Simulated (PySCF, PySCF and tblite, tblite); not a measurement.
# C5H7NO2: telling isomers apart by computed NMR

Aim: see whether computed shieldings tell isomers of C5H7NO2 apart.

Programs: PySCF 2.14.0 with density-fitted response routines of our own, and tblite 0.8.0. All values are computed, except where a source is named. Atoms count from 0 throughout.

### Step 1. The starting structure

15 atoms, charge 0, multiplicity 1; geometry from: MMFF94s geometry. This is the first candidate.

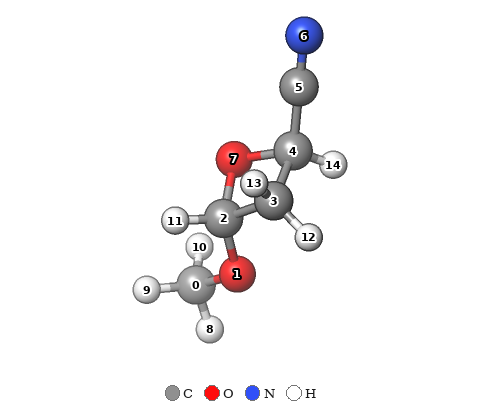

The starting geometry (carbon grey, oxygen red, nitrogen blue, hydrogen white), atoms numbered.

### Step 2. GFN2-xTB relaxation, isomer A, conformer 1

What the job is given:

```
{"job": {"xc": "GFN2-xTB", "basis": "xTB", "kind": "relax"}, "charge": 0, "multiplicity": 1}
C     -2.513300     0.264900    -0.038900
O     -1.404600    -0.598900    -0.062700
C     -0.257100    -0.162600     0.715000
C      1.010100    -0.973800     0.516000
C      1.449000     0.177600    -0.365600
C      2.751200     0.739000    -0.096000
N      3.815100     1.164700     0.129100
O      0.385000     1.020100     0.161100
H     -3.323500    -0.198200    -0.611300
H     -2.868200     0.424800     0.993300
H     -2.267000     1.223500    -0.500900
H     -0.532700    -0.009700     1.766600
H      0.882200    -1.937500     0.021700
H      1.589300    -1.130900     1.441600
H      1.280000     0.004900    -1.439900
```

On the command line:

```sh
> OMP_NUM_THREADS=1 python ens_run.py task.json out
```

This one command runs the whole study; its stages follow in the order run.

Log:

```text
step      E/eV     max force
  0    -687.07349    3.052
  1    -686.91460   10.586
  2    -687.21565    0.718
  3    -687.23312    0.377
  4    -687.25404    0.512
  5    -687.26822    0.585
  6    -687.27706    0.318
  7    -687.28243    0.173
  8    -687.28657    0.232
  9    -687.28964    0.195
 10    -687.29183    0.124
 11    -687.29364    0.117
 12    -687.29571    0.172
 13    -687.29808    0.176
 14    -687.30006    0.121
 15    -687.30120    0.077
 16    -687.30192    0.089
 17    -687.30258    0.091
 18    -687.30326    0.096
 19    -687.30390    0.069
 20    -687.30455    0.088
 21    -687.30540    0.111
 22    -687.30671    0.100
 23    -687.30847    0.123
 24    -687.31017    0.096
 25    -687.31138    0.076
 26    -687.31224    0.075
 27    -687.31288    0.071
 28    -687.31344    0.052
 29    -687.31395    0.057
 30    -687.31438    0.045
 31    -687.31474    0.046
 32    -687.31503    0.046
 33    -687.31532    0.044
 34    -687.31565    0.044
 35    -687.31605    0.050
 36    -687.31653    0.061
 37    -687.31708    0.064
 38    -687.31767    0.065
 39    -687.31831    0.062
 40    -687.31906    0.085
 41    -687.31995    0.110
 42    -687.32094    0.113
 43    -687.32191    0.091
 44    -687.32265    0.060
 45    -687.32306    0.066
 46    -687.32323    0.144
 47    -687.32354    0.038
 48    -687.32354    0.038
 49    -687.32361    0.083
 50    -687.32379    0.038
 51    -687.32385    0.033
 52    -687.32405    0.038
 53    -687.32416    0.030
 54    -687.32428    0.028
 55    -687.32438    0.028
 56    -687.32453    0.043
 57    -687.32469    0.043
 58    -687.32484    0.031
 59    -687.32497    0.024
 60    -687.32507    0.032
 61    -687.32516    0.034
 62    -687.32523    0.021
 63    -687.32528    0.017
 64    -687.32532    0.014
 65    -687.32536    0.018
 66    -687.32540    0.015
 67    -687.32545    0.018
 68    -687.32551    0.019
 69    -687.32558    0.024
 70    -687.32566    0.025
 71    -687.32575    0.025
 72    -687.32584    0.027
 73    -687.32595    0.025
 74    -687.32608    0.027
 75    -687.32620    0.029
 76    -687.32630    0.029
 77    -687.32638    0.019
 78    -687.32642    0.017
 79    -687.32645    0.010
 80    -687.32647    0.008
 81    -687.32648    0.009
 82    -687.32649    0.008
 83    -687.32650    0.008
 84    -687.32651    0.009
 85    -687.32652    0.011
 86    -687.32653    0.010
 87    -687.32654    0.009
 88    -687.32657    0.013
 89    -687.32660    0.016
 90    -687.32664    0.021
 91    -687.32668    0.020
 92    -687.32672    0.020
 93    -687.32676    0.021
 94    -687.32680    0.019
 95    -687.32684    0.019
 96    -687.32688    0.015
 97    -687.32690    0.013
 98    -687.32693    0.013
 99    -687.32695    0.015
100    -687.32697    0.013
101    -687.32698    0.008
102    -687.32699    0.008
103    -687.32700    0.009
104    -687.32701    0.011
105    -687.32703    0.009
106    -687.32704    0.007
107    -687.32704    0.004
108    -687.32704    0.004
109    -687.32704    0.003
```

Gain 0.254 eV; displacement 0.24 Å root mean square.

### Step 3. DFT optimisation, isomer A, start 1: PBE0-D3(BJ)/def2-SVP

What the job is given:

```
{"job": {"kind": "geom", "xc": "PBE0", "basis": "def2-SVP", "d3": "d3bj", "grid": 1, "maxiter": 40}, "charge": 0, "multiplicity": 1}
C     -2.519766     0.237481     0.085816
O     -1.405308    -0.634913     0.056943
C     -0.260863    -0.093232     0.600045
C      0.955946    -1.003931     0.411914
C      1.508253     0.151126    -0.444906
C      2.713601     0.761928     0.071024
N      3.662681     1.229191     0.502685
O      0.333290     0.935683    -0.200932
H     -3.340074    -0.305557    -0.376758
H     -2.778396     0.498746     1.117784
H     -2.309808     1.151098    -0.476048
H     -0.443064     0.283206     1.621513
H      0.722727    -1.909395    -0.139433
H      1.519886    -1.228034     1.312514
H      1.636481    -0.065408    -1.513177
```

Log:

```text
step      E/eV     max force
  0    -10861.04627   1.9245
  1    -10861.08721   0.1618
  2    -10861.08814   0.0206
```

Run time: 76 s. Hardware: 1 thread of Intel Xeon at 2.50GHz, shared host; peak memory 0.58 GiB.

Relaxing gained 0.042 eV and moved the atoms by 0.02 Å on average (rms).

### Step 4. DFT optimisation, isomer A, start 2: PBE0-D3(BJ)/def2-SVP

What the job is given:

```
{"job": {"kind": "geom", "xc": "PBE0", "basis": "def2-SVP", "d3": "d3bj", "grid": 1, "maxiter": 40}, "charge": 0, "multiplicity": 1}
C     -2.315554     0.993240     0.247021
O     -0.995235     0.994218     0.768809
C     -0.276977    -0.246146     0.652723
C      0.957718    -0.224768    -0.254280
C      1.738711    -0.127089     1.060561
C      2.819651    -1.076813     1.226531
N      3.696432    -1.832143     1.325017
O      0.553325    -0.518884     1.810858
H     -2.302920     0.737324    -0.816228
H     -2.935873     0.279290     0.796329
H     -2.737875     1.994282     0.365773
H     -0.952208    -1.089360     0.466789
H      1.053342     0.645189    -0.909430
H      1.097681    -1.139773    -0.838098
H      2.025145     0.898054     1.326982
```

Log:

```text
step      E/eV     max force
  0    -10860.70860   1.6257
  1    -10860.89881   0.6985
  2    -10860.91685   0.2237
  3    -10860.92128   0.1736
  4    -10860.92823   0.4178
  5    -10860.93454   0.1994
  6    -10860.93892   0.2183
  7    -10860.94179   0.2040
  8    -10860.94184   0.1710
  9    -10860.94428   0.1253
 10    -10860.94377   0.1825
 11    -10860.94484   0.0530
 12    -10860.94498   0.0277
 13    -10860.94512   0.0447
 14    -10860.94514   0.0807
 15    -10860.94519   0.0171
```

Wall time 6.3 min (1 thread of Intel Xeon at 2.50GHz, shared host); peak memory 0.58 GiB.

The energy fell by 0.237 eV, and the atoms moved 0.34 Å (root mean square).

### Step 5. Shieldings, isomer A, conformer 1: PBE0/pcSseg-1 in chloroform

What the job is given:

```
{"job": {"xc": "PBE0", "basis": "pcSseg-1", "solvent": "chloroform", "kind": "nmr", "pop": true}, "charge": 0, "multiplicity": 1}
C     -2.505732     0.234227     0.085869
O     -1.399204    -0.633349     0.048596
C     -0.263310    -0.106255     0.596428
C      0.946846    -1.014904     0.411673
C      1.501534     0.147928    -0.432449
C      2.717303     0.784895     0.080130
N      3.679162     1.275197     0.495796
O      0.334660     0.925908    -0.202366
H     -3.358030    -0.300700    -0.350846
H     -2.756366     0.521125     1.124194
H     -2.316692     1.150308    -0.497981
H     -0.458804     0.280956     1.616839
H      0.709155    -1.919292    -0.160871
H      1.513213    -1.262028     1.317035
H      1.651850    -0.076028    -1.503062
```

Log:

```text
coarse grid: 13008 points
cycle   1  E = -399.1991653720  dE =  1.270e+00  |g| = 8.094e-01  |ddm| = 3.490e+00
cycle   2  E = -398.9846533298  dE =  2.145e-01  |g| = 1.334e+00  |ddm| = 1.480e+00
cycle   3  E = -399.3127741995  dE = -3.281e-01  |g| = 2.059e-01  |ddm| = 9.836e-01
cycle   4  E = -399.3203303497  dE = -7.556e-03  |g| = 8.560e-02  |ddm| = 1.700e-01
cycle   5  E = -399.3217642426  dE = -1.434e-03  |g| = 1.436e-02  |ddm| = 6.017e-02
cycle   6  E = -399.3218027611  dE = -3.852e-05  |g| = 5.315e-03  |ddm| = 1.401e-02
cycle   7  E = -399.3218077900  dE = -5.029e-06  |g| = 1.488e-03  |ddm| = 4.204e-03
final grid: 127056 points
cycle   8  E = -399.3906259747  dE = -2.439e-05  |g| = 1.346e-02  |ddm| = 2.680e-02
cycle   9  E = -399.3905906526  dE =  3.532e-05  |g| = 1.974e-02  |ddm| = 1.953e-02
cycle  10  E = -399.3906581201  dE = -6.747e-05  |g| = 1.304e-03  |ddm| = 1.195e-02
cycle  11  E = -399.3906584639  dE = -3.438e-07  |g| = 2.763e-04  |ddm| = 1.044e-03
cycle  12  E = -399.3906584726  dE = -8.679e-09  |g| = 1.734e-04  |ddm| = 2.890e-04
cycle  13  E = -399.3906584780  dE = -5.372e-09  |g| = 5.630e-05  |ddm| = 1.349e-04
cycle  14  E = -399.3906584786  dE = -6.262e-10  |g| = 1.621e-05  |ddm| = 4.231e-05
converged SCF energy = -399.3906584786

GIAO shielding tensors (ppm)
atom      isotropic    diamagn.    paramagn.     s11        s22        s33       span
  0 C      129.887     244.239    -114.352     95.508    111.379    182.774     87.265
  1 O      250.866     397.983    -147.117    189.000    267.220    296.377    107.377
  2 C       79.117     244.513    -165.396     57.212     86.464     93.674     36.461
  3 C      147.694     250.743    -103.048    128.152    138.216    176.715     48.563
  4 C      122.151     245.584    -123.434     98.322    107.644    160.486     62.164
  5 C       56.549     259.578    -203.030    -66.551    -58.773    294.969    361.520
  6 N      -35.670     339.989    -375.659   -195.378   -176.052    264.420    459.798
  7 O      243.163     399.648    -156.485    184.250    223.659    321.580    137.330
  8 H       27.604      27.435       0.169     23.740     25.383     33.689      9.948
  9 H       28.202      27.976       0.226     24.681     25.668     34.257      9.576
 10 H       27.719      29.235      -1.516     23.278     26.312     33.568     10.290
 11 H       25.907      30.777      -4.870     22.101     27.037     28.583      6.481
 12 H       28.383      29.836      -1.453     25.568     27.347     32.233      6.665
 13 H       28.210      29.496      -1.286     25.241     27.256     32.132      6.891
 14 H       26.203      26.931      -0.729     22.016     26.071     30.521      8.506
```

Wall time 76 s (1 thread of Intel Xeon at 2.50GHz, shared host); peak memory 1.1 GiB.

In short: HOMO -8.21 eV, LUMO -0.12 eV; dipole 4.58 D.

The fields below are evaluated on a grid from the run's orbitals.

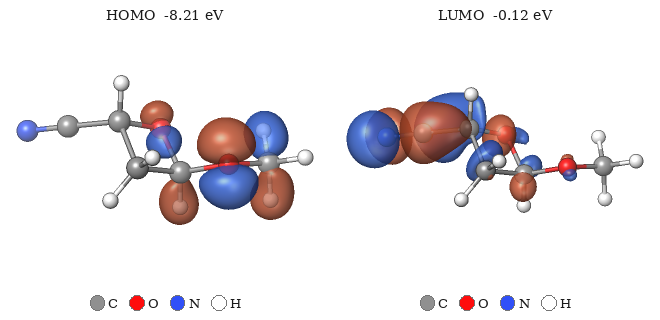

PBE0/pcSseg-1 orbitals near the gap, drawn at the value that encloses 70 % of each; the two colours are the two signs.

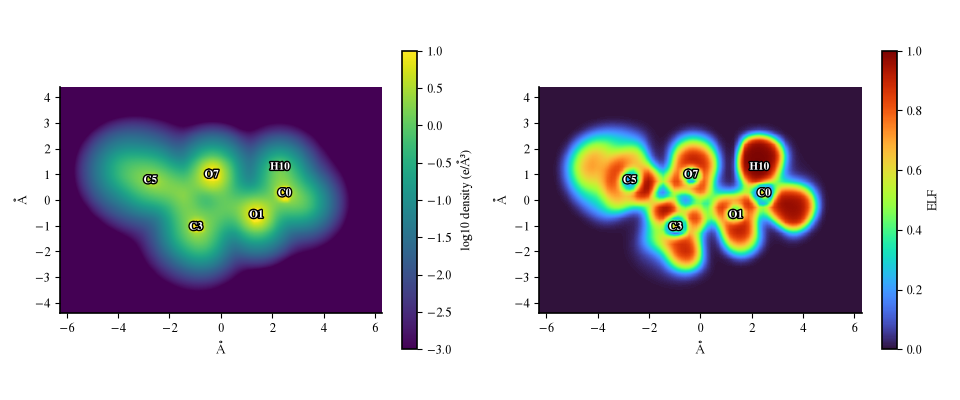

Density (left) and ELF (right) in a plane through or near 6 of the atoms.

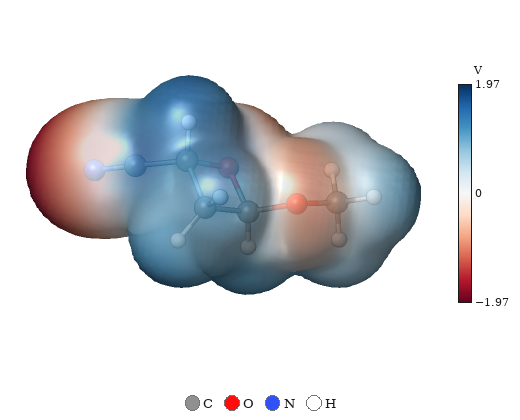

The potential that a unit positive charge feels on the 0.002 e/bohr³ surface, from -1.97 V near N6 to 1.47 V near H14.

### Step 6. Single-point energy, isomer A, conformer 1: B3LYP/def2-TZVP in chloroform

The job, as its differences from that of step 5:

```diff
@@ -1,2 +1,2 @@
-{"job": {"xc": "PBE0", "basis": "pcSseg-1", "solvent": "chloroform", "kind": "nmr", "pop": true}, "charge": 0, "multiplicity": 1}
+{"job": {"xc": "B3LYP", "basis": "def2-TZVP", "solvent": "chloroform", "kind": "sp"}, "charge": 0, "multiplicity": 1}
 C     -2.505732     0.234227     0.085869
```

Log:

```text
coarse grid: 13008 points
cycle   1  E = -399.9004555698  dE =  1.220e+00  |g| = 9.155e-01  |ddm| = 3.069e+00
cycle   2  E = -399.5609101770  dE =  3.395e-01  |g| = 1.622e+00  |ddm| = 2.433e+00
cycle   3  E = -400.0384935533  dE = -4.776e-01  |g| = 2.402e-01  |ddm| = 1.746e+00
cycle   4  E = -400.0479150349  dE = -9.421e-03  |g| = 1.209e-01  |ddm| = 2.272e-01
cycle   5  E = -400.0507383944  dE = -2.823e-03  |g| = 2.506e-02  |ddm| = 1.118e-01
cycle   6  E = -400.0508619833  dE = -1.236e-04  |g| = 6.972e-03  |ddm| = 2.519e-02
cycle   7  E = -400.0508702170  dE = -8.234e-06  |g| = 2.426e-03  |ddm| = 6.443e-03
final grid: 127056 points
cycle   8  E = -400.0459412847  dE = -7.256e-05  |g| = 8.329e-03  |ddm| = 7.112e-02
cycle   9  E = -400.0459220253  dE =  1.926e-05  |g| = 1.344e-02  |ddm| = 1.509e-02
cycle  10  E = -400.0459536674  dE = -3.164e-05  |g| = 1.378e-03  |ddm| = 9.607e-03
cycle  11  E = -400.0459540239  dE = -3.565e-07  |g| = 3.534e-04  |ddm| = 1.276e-03
cycle  12  E = -400.0459540394  dE = -1.559e-08  |g| = 2.342e-04  |ddm| = 3.914e-04
cycle  13  E = -400.0459540497  dE = -1.022e-08  |g| = 5.947e-05  |ddm| = 2.228e-04
cycle  14  E = -400.0459540503  dE = -6.759e-10  |g| = 2.020e-05  |ddm| = 4.628e-05
converged SCF energy = -400.0459540503
```

It took 64 s on 1 thread of Intel Xeon at 2.50GHz, shared host; peak memory 1.1 GiB.

In short: HOMO -7.99 eV, LUMO -0.43 eV; dipole 4.67 D.

### Step 7. Shieldings, isomer A, conformer 2: PBE0/pcSseg-1 in chloroform

What the job is given:

```
{"job": {"xc": "PBE0", "basis": "pcSseg-1", "solvent": "chloroform", "kind": "nmr", "pop": false}, "charge": 0, "multiplicity": 1}
C     -2.241765     0.848624     0.146653
O     -1.092402     0.958580     0.936648
C     -0.253061    -0.127500     0.862224
C      0.852682    -0.073600    -0.209526
C      1.794368    -0.058607     1.006725
C      2.660724    -1.230679     1.154810
N      3.340233    -2.160829     1.262941
O      0.693728    -0.069685     1.908087
H     -2.007180     0.824964    -0.934619
H     -2.822982    -0.060026     0.393873
H     -2.864758     1.730090     0.345667
H     -0.841008    -1.069177     0.891027
H      0.849954     0.863894    -0.779146
H      0.944384    -0.937430    -0.878711
H      2.412446     0.848001     1.122704
```

Log:

```text
coarse grid: 13008 points
cycle   1  E = -399.1923172973  dE =  1.284e+00  |g| = 8.139e-01  |ddm| = 3.498e+00
cycle   2  E = -398.9701275875  dE =  2.222e-01  |g| = 1.352e+00  |ddm| = 1.528e+00
cycle   3  E = -399.3076483133  dE = -3.375e-01  |g| = 2.033e-01  |ddm| = 1.021e+00
cycle   4  E = -399.3149442283  dE = -7.296e-03  |g| = 8.794e-02  |ddm| = 1.704e-01
cycle   5  E = -399.3164530239  dE = -1.509e-03  |g| = 1.560e-02  |ddm| = 6.202e-02
cycle   6  E = -399.3165013982  dE = -4.837e-05  |g| = 4.690e-03  |ddm| = 1.441e-02
cycle   7  E = -399.3165056780  dE = -4.280e-06  |g| = 1.187e-03  |ddm| = 3.778e-03
final grid: 127056 points
cycle   8  E = -399.3862044301  dE = -2.149e-05  |g| = 1.397e-02  |ddm| = 2.596e-02
cycle   9  E = -399.3861641299  dE =  4.030e-05  |g| = 2.076e-02  |ddm| = 2.061e-02
cycle  10  E = -399.3862388201  dE = -7.469e-05  |g| = 1.113e-03  |ddm| = 1.282e-02
cycle  11  E = -399.3862390795  dE = -2.594e-07  |g| = 2.259e-04  |ddm| = 9.420e-04
cycle  12  E = -399.3862390845  dE = -4.996e-09  |g| = 1.607e-04  |ddm| = 2.453e-04
cycle  13  E = -399.3862390892  dE = -4.724e-09  |g| = 4.532e-05  |ddm| = 1.244e-04
cycle  14  E = -399.3862390896  dE = -3.957e-10  |g| = 1.714e-05  |ddm| = 3.586e-05
converged SCF energy = -399.3862390896

GIAO shielding tensors (ppm)
atom      isotropic    diamagn.    paramagn.     s11        s22        s33       span
  0 C      131.882     244.945    -113.063    100.986    111.369    183.291     82.305
  1 O      261.663     397.866    -136.204    211.179    261.847    311.962    100.783
  2 C       78.142     245.841    -167.699     57.391     76.615    100.421     43.031
  3 C      146.398     246.747    -100.349    130.278    134.492    174.424     44.146
  4 C      122.041     251.035    -128.994     97.429    107.691    161.003     63.574
  5 C       56.668     259.618    -202.949    -66.377    -58.491    294.874    361.251
  6 N      -36.360     339.559    -375.919   -195.954   -176.478    263.351    459.305
  7 O      243.216     399.553    -156.337    173.239    229.812    326.596    153.358
  8 H       28.152      30.085      -1.933     24.043     26.188     34.224     10.182
  9 H       28.173      28.531      -0.358     24.610     25.710     34.199      9.589
 10 H       27.539      27.377       0.162     23.642     25.279     33.697     10.055
 11 H       25.984      31.217      -5.233     22.651     27.477     27.824      5.172
 12 H       28.402      30.202      -1.800     25.945     27.309     31.950      6.005
 13 H       28.337      30.376      -2.039     25.200     27.724     32.087      6.887
 14 H       26.152      26.749      -0.597     21.996     26.010     30.450      8.454
```

Wall time 53 s (1 thread of Intel Xeon at 2.50GHz, shared host); peak memory 1.1 GiB.

In short: HOMO -7.74 eV, LUMO -0.14 eV; dipole 5.72 D.

### Step 8. Single-point energy, isomer A, conformer 2: B3LYP/def2-TZVP in chloroform

The job, as its differences from that of step 7:

```diff
@@ -1,2 +1,2 @@
-{"job": {"xc": "PBE0", "basis": "pcSseg-1", "solvent": "chloroform", "kind": "nmr", "pop": false}, "charge": 0, "multiplicity": 1}
+{"job": {"xc": "B3LYP", "basis": "def2-TZVP", "solvent": "chloroform", "kind": "sp"}, "charge": 0, "multiplicity": 1}
 C     -2.241765     0.848624     0.146653
```

Log:

```text
coarse grid: 13008 points
cycle   1  E = -399.8942012349  dE =  1.233e+00  |g| = 9.197e-01  |ddm| = 3.090e+00
cycle   2  E = -399.5433457645  dE =  3.509e-01  |g| = 1.644e+00  |ddm| = 2.376e+00
cycle   3  E = -400.0339115564  dE = -4.906e-01  |g| = 2.383e-01  |ddm| = 1.698e+00
cycle   4  E = -400.0431213821  dE = -9.210e-03  |g| = 1.227e-01  |ddm| = 2.311e-01
cycle   5  E = -400.0460155242  dE = -2.894e-03  |g| = 2.701e-02  |ddm| = 1.168e-01
cycle   6  E = -400.0461630294  dE = -1.475e-04  |g| = 6.195e-03  |ddm| = 2.599e-02
cycle   7  E = -400.0461701925  dE = -7.163e-06  |g| = 1.866e-03  |ddm| = 5.630e-03
final grid: 127056 points
cycle   8  E = -400.0419812547  dE = -7.117e-05  |g| = 8.222e-03  |ddm| = 7.564e-02
cycle   9  E = -400.0419643818  dE =  1.687e-05  |g| = 1.278e-02  |ddm| = 1.284e-02
cycle  10  E = -400.0419933827  dE = -2.900e-05  |g| = 1.264e-03  |ddm| = 8.947e-03
cycle  11  E = -400.0419936702  dE = -2.875e-07  |g| = 3.618e-04  |ddm| = 1.320e-03
cycle  12  E = -400.0419936873  dE = -1.711e-08  |g| = 2.357e-04  |ddm| = 4.187e-04
cycle  13  E = -400.0419936979  dE = -1.061e-08  |g| = 5.508e-05  |ddm| = 2.174e-04
cycle  14  E = -400.0419936985  dE = -5.753e-10  |g| = 1.874e-05  |ddm| = 4.191e-05
converged SCF energy = -400.0419936985
```

Run time: 63 s. Hardware: 1 thread of Intel Xeon at 2.50GHz, shared host; peak memory 1.1 GiB.

This run: HOMO -7.52 eV, LUMO -0.45 eV; dipole 5.66 D.

### Step 9. Couplings, isomer A, conformer 1: B3LYP/pcSseg-1+pcJ-1

What the job is given:

```
{"job": {"xc": "B3LYP", "basis": {"default": "pcSseg-1", "H": "pcJ-1"}, "nuclei": ["H", "F", "P", "Si", "B"], "kind": "j"}, "charge": 0, "multiplicity": 1}
C     -2.505732     0.234227     0.085869
O     -1.399204    -0.633349     0.048596
C     -0.263310    -0.106255     0.596428
C      0.946846    -1.014904     0.411673
C      1.501534     0.147928    -0.432449
C      2.717303     0.784895     0.080130
N      3.679162     1.275197     0.495796
O      0.334660     0.925908    -0.202366
H     -3.358030    -0.300700    -0.350846
H     -2.756366     0.521125     1.124194
H     -2.316692     1.150308    -0.497981
H     -0.458804     0.280956     1.616839
H      0.709155    -1.919292    -0.160871
H      1.513213    -1.262028     1.317035
H      1.651850    -0.076028    -1.503062
```

Log:

```text
coarse grid: 13008 points
cycle   1  E = -399.6134710961  dE =  1.235e+00  |g| = 9.104e-01  |ddm| = 3.247e+00
cycle   2  E = -399.2344009226  dE =  3.791e-01  |g| = 1.664e+00  |ddm| = 1.990e+00
cycle   3  E = -399.7491513459  dE = -5.148e-01  |g| = 2.968e-01  |ddm| = 1.407e+00
cycle   4  E = -399.7651411280  dE = -1.599e-02  |g| = 1.189e-01  |ddm| = 2.487e-01
cycle   5  E = -399.7679117487  dE = -2.771e-03  |g| = 2.431e-02  |ddm| = 9.523e-02
cycle   6  E = -399.7680287223  dE = -1.170e-04  |g| = 7.790e-03  |ddm| = 2.313e-02
cycle   7  E = -399.7680389776  dE = -1.026e-05  |g| = 2.726e-03  |ddm| = 7.017e-03
cycle   8  E = -399.7680402458  dE = -1.268e-06  |g| = 5.215e-04  |ddm| = 2.120e-03
final grid: 127056 points
cycle   9  E = -399.8525581943  dE = -4.046e-05  |g| = 7.093e-03  |ddm| = 2.235e-02
cycle  10  E = -399.8525491531  dE =  9.041e-06  |g| = 1.007e-02  |ddm| = 1.017e-02
cycle  11  E = -399.8525680337  dE = -1.888e-05  |g| = 1.099e-03  |ddm| = 6.244e-03
cycle  12  E = -399.8525682683  dE = -2.346e-07  |g| = 1.883e-04  |ddm| = 1.012e-03
cycle  13  E = -399.8525682716  dE = -3.296e-09  |g| = 1.435e-04  |ddm| = 2.205e-04
cycle  14  E = -399.8525682751  dE = -3.510e-09  |g| = 4.712e-05  |ddm| = 1.226e-04
cycle  15  E = -399.8525682755  dE = -4.187e-10  |g| = 1.851e-05  |ddm| = 3.667e-05
converged SCF energy = -399.8525682755

Indirect spin-spin couplings (Hz)
  i      j    bonds     total        FC       PSO       DSO        SD
  8 H    9 H    2    -12.906   -12.652     2.216    -2.470         -
  8 H   10 H    2    -12.348   -12.116     2.221    -2.453         -
  8 H   11 H    4     -0.600    -0.290     1.460    -1.770         -
  8 H   12 H    5     -0.188    -0.050     0.633    -0.772         -
  8 H   13 H    5     -0.269    -0.063     1.092    -1.297         -
  9 H   10 H    2     -9.677    -9.510     2.088    -2.255         -
  9 H   11 H    4      0.394     0.118    -1.592     1.868         -
  9 H   12 H    5     -0.216    -0.001     1.018    -1.233         -
  9 H   14 H    6     -0.209    -0.011     1.057    -1.255         -
 10 H   11 H    4      0.523     0.649     0.305    -0.431         -
 10 H   12 H    5     -0.248    -0.039     0.930    -1.140         -
 10 H   13 H    5     -0.294    -0.062     1.171    -1.403         -
 11 H   12 H    3      4.094     4.399     1.908    -2.212         -
 11 H   13 H    3      6.595     6.512    -0.220     0.303         -
 11 H   14 H    4     -0.199     0.198     2.098    -2.494         -
 12 H   13 H    2    -13.002   -12.950     2.173    -2.225         -
 12 H   14 H    3      9.992     9.887    -0.297     0.401         -
 13 H   14 H    3      5.936     6.217     1.840    -2.121         -
```

It took 61 s on 1 thread of Intel Xeon at 2.50GHz, shared host; peak memory 0.98 GiB.

In short: HOMO -8.13 eV, LUMO -0.29 eV; dipole 3.93 D.

(Continued in part 2 of 4.)
